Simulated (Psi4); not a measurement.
## CH2P2: single-point calculation

System: CH2P2, SMILES P#CP.
Method: B3LYP/cc-pVDZ, RKS (Psi4 1.11).

The geometry comes from this level: GFN2-xTB.

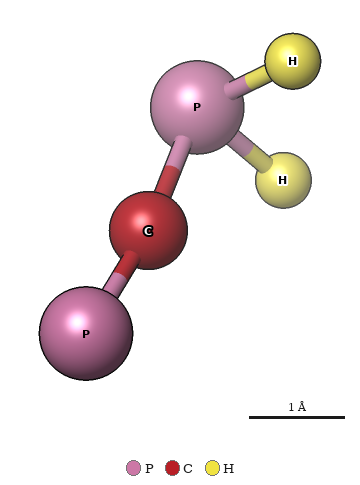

**Figure 1.** The structure as given in the input (ball-and-stick view, seen at a tilt). Bond lengths as drawn: C–P 1.56 to 1.75 Å and H–P 1.40 Å.

Input (ch2p2.inp)
```
memory 1600 MB

molecule molecule1 {
  0 1
  P     -0.184270    -1.526160     1.855470
  C     -0.179400    -0.463280     0.711510
  P     -0.345190     0.838030    -0.445400
  H     -0.313860     0.025160    -1.585910
  H      1.022730     1.126250    -0.535670
  units angstrom
  symmetry c1
}

set {
  basis cc-pVDZ
  puream true
  scf_type df
  dft_radial_points 99
  dft_spherical_points 590
  df_basis_scf def2-universal-jkfit
}

energy('b3lyp')
print_variables()
```

Machine: 1 thread of Intel Xeon (Sapphire Rapids), 16 GiB of memory available, shared host.

Launch command:
```bash
psi4 -n 1 ch2p2.inp ch2p2.out
```

Output
```
Psi4 1.11 release

   => Loading Basis Set <=

    Name: CC-PVDZ
    Role: ORBITAL
    Keyword: BASIS

         ---------------------------------------------------------
                                   SCF
                              RKS Reference
                        1 Threads,   1525 MiB Core
         ---------------------------------------------------------

  ==> Geometry <==

    Molecular point group: c1
    Full point group: C1

    Geometry (in Angstrom), charge = 0, multiplicity = 1:

       Center              X                  Y                   Z               Mass
    ------------   -----------------  -----------------  -----------------  -----------------
         P            0.050551034238    -1.187668153900     1.196267540808    30.973761998420
         C            0.055421034238    -0.124788153900     0.052307540808    12.000000000000
         P           -0.110368965762     1.176521846100    -1.104602459192    30.973761998420
         H           -0.079038965762     0.363651846100    -2.245112459192     1.007825032230
         H            1.257551034238     1.464741846100    -1.194872459192     1.007825032230

  Running in c1 symmetry.

  Rotational constants: A =      4.41362  B =      0.09484  C =      0.09468 [cm^-1]
  Rotational constants: A = 132317.10046  B =   2843.32683  C =   2838.29453 [MHz]
  Nuclear repulsion =  112.277776165079032

  Charge       = 0
  Multiplicity = 1
  Electrons    = 38
  Nalpha       = 19
  Nbeta        = 19

  ==> Algorithm <==

  SCF Algorithm Type is DF.
  DIIS enabled.
  MOM disabled.
  Fractional occupation disabled.
  Guess Type is SAD.
  Energy threshold   = 1.00e-06
  Density threshold  = 1.00e-06
  Integral threshold = 1.00e-12

  ==> Primary Basis <==

  Basis Set: CC-PVDZ
    Blend: CC-PVDZ
    Number of shells: 28
    Number of basis functions: 60
    Number of Cartesian functions: 63
    Spherical Harmonics?: true
    Max angular momentum: 2

  ==> DFT Potential <==

   => LibXC <=

    Version 7.1.2

   => Composite Functional: B3LYP <=

    B3LYP Hyb-GGA Exchange-Correlation Functional

    Deriv               =              1
    GGA                 =           TRUE
    Meta                =          FALSE

    Exchange Hybrid     =           TRUE
    MP2 Hybrid          =          FALSE

   => Exchange Functionals <=

    0.0800   Slater exchange
    0.7200         Becke 88

   => Exact (HF) Exchange <=

    0.2000               HF

   => Correlation Functionals <=

    0.1900   Vosko, Wilk & Nusair (VWN5_RPA)
    0.8100   Lee, Yang & Parr

   => LibXC Density Thresholds  <==

    XC_HYB_GGA_XC_B3LYP:  1.00E-15

   => Molecular Quadrature <=

    Radial Scheme          =       TREUTLER
    Pruning Scheme         =           NONE
    Nuclear Scheme         =       TREUTLER

    Blocking Scheme        =         OCTREE
    BS radius alpha        =              1
    Pruning alpha          =              1
    Radial Points          =             99
    Spherical Points       =            590
    Total Points           =         273834
    Total Blocks           =           2078
    Max Points             =            256
    Max Functions          =             60
    Weights Tolerance      =       1.00E-15

   => Loading Basis Set <=

    Name: DEF2-UNIVERSAL-JKFIT
    Role: JKFIT
    Keyword: DF_BASIS_SCF

  ==> Integral Setup <==

  DFHelper Memory: AOs need 0.012 GiB; user supplied 0.665 GiB.
  SCF_SUBTYPE=INCORE selected. In-core MEM_DF algorithm will be used.
  Using in-core AOs.

  ==> MemDFJK: Density-Fitted J/K Matrices <==

    J tasked:                   Yes
    K tasked:                   Yes
    wK tasked:                   No
    Memory [MiB]:               681
    Algorithm:                 Core
    Schwarz Cutoff:           1E-12
    Mask sparsity (%):       0.0000
    Fitting Condition:        1E-10

   => Auxiliary Basis Set <=

  Basis Set: DEF2-UNIVERSAL-JKFIT
    Blend: DEF2-UNIVERSAL-JKFIT
    Number of shells: 113
    Number of basis functions: 367
    Number of Cartesian functions: 439
    Spherical Harmonics?: true
    Max angular momentum: 4

  Cached 100.0% of DFT collocation blocks in 0.452 [GiB].

  Minimum eigenvalue in the overlap matrix is 4.8896143849E-03.
  Reciprocal condition number of the overlap matrix is 1.1998181796E-03.
    Using symmetric orthogonalization.

  ==> Pre-Iterations <==

  SCF Guess: Superposition of Atomic Densities via on-the-fly atomic UHF (no occupation information).

   -------------------------
    Irrep   Nso     Nmo
   -------------------------
     A         60      60
   -------------------------
    Total      60      60
   -------------------------

  ==> Iterations <==

                           Total Energy        Delta E     RMS |[F,P]|

   @DF-RKS iter SAD:  -721.64321354522406   -7.21643e+02   0.00000e+00
   @DF-RKS iter   1:  -721.71161778800752   -6.84042e-02   1.15077e-02 DIIS/ADIIS
   @DF-RKS iter   2:  -720.61654350425681    1.09507e+00   2.14694e-02 DIIS/ADIIS
   @DF-RKS iter   3:  -721.97217371217721   -1.35563e+00   2.30093e-03 DIIS/ADIIS
   @DF-RKS iter   4:  -721.98312130958732   -1.09476e-02   1.27535e-03 DIIS/ADIIS
   @DF-RKS iter   5:  -721.98753858027442   -4.41727e-03   2.68745e-04 DIIS/ADIIS
   @DF-RKS iter   6:  -721.98773668562728   -1.98105e-04   6.54082e-05 DIIS
   @DF-RKS iter   7:  -721.98774692952873   -1.02439e-05   2.47719e-05 DIIS
   @DF-RKS iter   8:  -721.98774812373563   -1.19421e-06   8.24186e-06 DIIS
   @DF-RKS iter   9:  -721.98774826341946   -1.39684e-07   1.87527e-06 DIIS
   @DF-RKS iter  10:  -721.98774827171587   -8.29641e-09   2.61976e-07 DIIS
  Energy and wave function converged.

  ==> Post-Iterations <==

   Electrons on quadrature grid:
      Ntotal   =   37.9999999552 ; deviation = -4.485e-08

    Orbital Energies [Eh]
    ---------------------

    Doubly Occupied:

       1A    -77.109030     2A    -77.082019     3A    -10.216819
       4A     -6.580501     5A     -6.555033     6A     -4.742688
       7A     -4.741788     8A     -4.737917     9A     -4.716492
      10A     -4.715295    11A     -4.713852    12A     -0.742588
      13A     -0.652830    14A     -0.470284    15A     -0.412966
      16A     -0.355225    17A     -0.321316    18A     -0.276044
      19A     -0.250026

    Virtual:

      20A     -0.061794    21A     -0.049780    22A      0.034578
      23A      0.044957    24A      0.067925    25A      0.136760
      26A      0.292895    27A      0.307633    28A      0.382721
      29A      0.386715    30A      0.389425    31A      0.402487
      32A      0.407553    33A      0.450530    34A      0.467578
      35A      0.481444    36A      0.483269    37A      0.523456
      38A      0.531853    39A      0.545944    40A      0.556329
      41A      0.562553    42A      0.665679    43A      0.731956
      44A      0.749473    45A      0.851618    46A      0.906489
      47A      0.962089    48A      1.021699    49A      1.152681
      50A      1.195484    51A      1.204863    52A      1.327640
      53A      1.367188    54A      1.431806    55A      1.586005
      56A      1.606195    57A      1.680743    58A      2.019672
      59A      2.051662    60A      2.166891

    Final Occupation by Irrep:
              A
    DOCC [    19 ]
    NA   [    19 ]
    NB   [    19 ]

  @DF-RKS Final Energy:  -721.98774827171587

   => Energetics <=

    Nuclear Repulsion Energy =            112.2777761650790325
    One-Electron Energy =               -1219.5137703537052403
    Two-Electron Energy =                 427.6681610303657521
    DFT Exchange-Correlation Energy =     -42.4199151134555450
    Empirical Dispersion Energy =           0.0000000000000000
    VV10 Nonlocal Energy =                  0.0000000000000000
    Total Energy =                       -721.9877482717158728

Computation Completed

Properties will be evaluated at   0.000000,   0.000000,   0.000000 [a0]

Properties computed using the SCF density matrix

 Multipole Moments:

 ------------------------------------------------------------------------------------
     Multipole            Electronic (a.u.)      Nuclear  (a.u.)        Total (a.u.)
 ------------------------------------------------------------------------------------

 L = 1.  Multiply by 2.5417464519 to convert [e a0] to [Debye]
 Dipole X            :         -0.9974266            1.1598559            0.1624293
 Dipole Y            :         -1.6116093            1.7243187            0.1127093
 Dipole Z            :          2.9870929           -3.3092193           -0.3221265
 Magnitude           :                                                    0.3779578

 ------------------------------------------------------------------------------------

	total time  =          6 seconds =       0.10 minutes

  Variable Map:
  ----------------------------------------------------------------------------
  "CURRENT ENERGY"              =>    -721.987748271716
  "CURRENT REFERENCE ENERGY"    =>    -721.987748271716
  "DD SOLVATION ENERGY"         =>       0.000000000000
  "DFT FUNCTIONAL TOTAL ENERGY" =>    -721.987748271716
  "DFT TOTAL ENERGY"            =>    -721.987748271716
  "DFT VV10 ENERGY"             =>       0.000000000000
  "DFT XC ENERGY"               =>     -42.419915113456
  "GRID ELECTRONS ALPHA"        =>      18.999999977577
  "GRID ELECTRONS BETA"         =>      18.999999977577
  "GRID ELECTRONS TOTAL"        =>      37.999999955153
  "NUCLEAR REPULSION ENERGY"    =>     112.277776165079
  "ONE-ELECTRON ENERGY"         =>   -1219.513770353705
  "PCM POLARIZATION ENERGY"     =>       0.000000000000
  "PE ENERGY"                   =>       0.000000000000
  "SCF ITERATION ENERGY"        =>    -721.987748271716
  "SCF ITERATIONS"              =>      10.000000000000
  "SCF TOTAL ENERGY"            =>    -721.987748271716
  "TWO-ELECTRON ENERGY"         =>     427.668161030366
  "XC GRID RADIAL POINTS"       =>      99.000000000000
  "XC GRID SPHERICAL POINTS"    =>     590.000000000000
  "XC GRID TOTAL POINTS"        =>  273834.000000000000

  Array Variable Map:
  ----------------------------------------------------------------------------
  "CURRENT DIPOLE"              =>       0.162429280301 ... -0.322126459414 1 by 3
  "SCF DIPOLE"                  =>       0.162429280301 ... -0.322126459414 1 by 3
  "SCF TOTAL ENERGIES"          =>    -721.643213545224 ... -721.987748271716 1 by 11

    Psi4 run time: 0:00:06.52
```

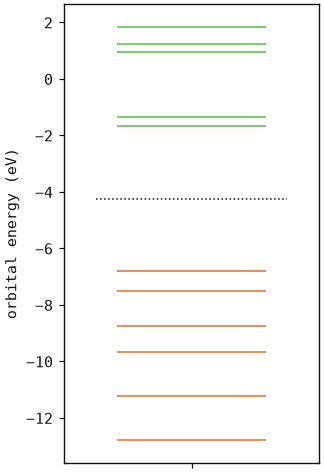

**Figure 2.** Orbital energies near the frontier; the dotted line parts filled from empty levels, and levels within 0.02 eV of each other stand side by side. Highest filled −6.80 eV, lowest empty −1.68 eV, 5.12 eV apart.

Results in brief

```tsv
quantity	value
outcome	converged
total energy	−721.987748 hartree
basis functions	60
HOMO	−6.80 eV
LUMO	−1.68 eV
dipole moment	0.96 D
wall time	7.8 s
peak memory	0.72 GiB
```
